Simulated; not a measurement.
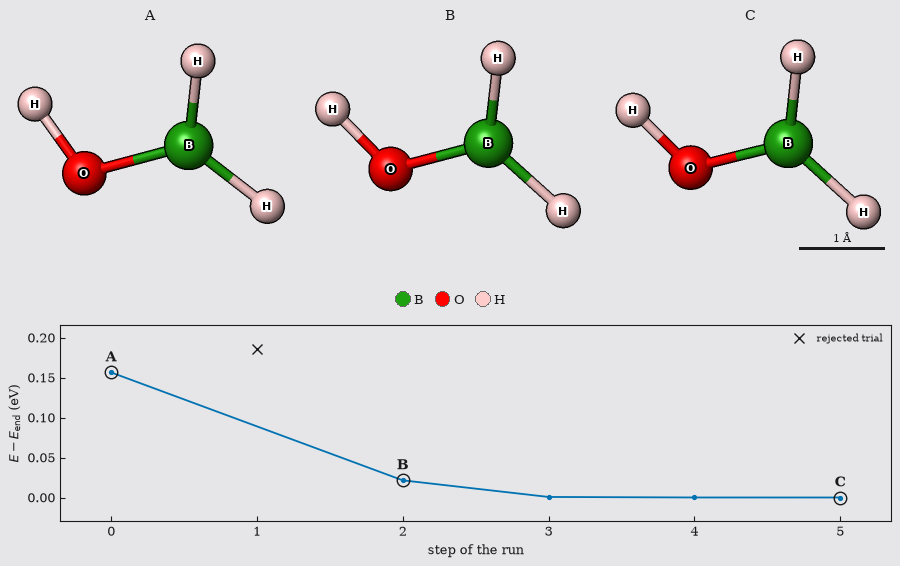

Frames of a relaxation of BH3O, marked on the history of the run. A ball-and-stick model, seen at a tilt.

The run prepares the start of a later molecular dynamics calculation, from a guessed geometry.

These are results of RKS PBE/def2-SVPD, not measurements. Settings: no spin polarisation; force threshold 0.02 eV/Å; at most 40 steps.

### What happens along the run?

The energy falls by 0.156 eV in 4 accepted moves (5 points after the start). The largest force component goes from 1.9 to 0.002 eV/Å. The line search rejected the trial step at point 1 of the run, counted from 0. The atom that moves furthest after the best rigid fit is the O atom (0.13 Å). By element the largest moves are O 0.13 Å, H 0.11 Å, B 0.03 Å. Some distances before and after: B–O 1.410 → 1.359 Å, H–O 1.010 → 0.973 Å, B–H 1.190 → 1.218 Å. Bond angles that change, for instance: B–O–H 109.5° → 113.5°, O–B–H 120.0° → 116.5°, H–B–H 120.0° → 123.0°. Cost: 6.2 s on 1 thread of Arm Neoverse V2 (shared host), peak memory 0.11 GiB. From step 0 to 2: the O atom moves most (0.10 Å), energy −0.135 eV. From step 2 to 5: the O atom moves most (0.04 Å), energy −0.021 eV.

```tsv
step	E − E(0), eV	largest force component, eV/Å	note
0	0.0000	1.8780	
1	0.0299	2.8769	rejected
2	-0.1350	0.8528	
3	-0.1558	0.0866	
4	-0.1564	0.0353	
5	-0.1565	0.0020
```
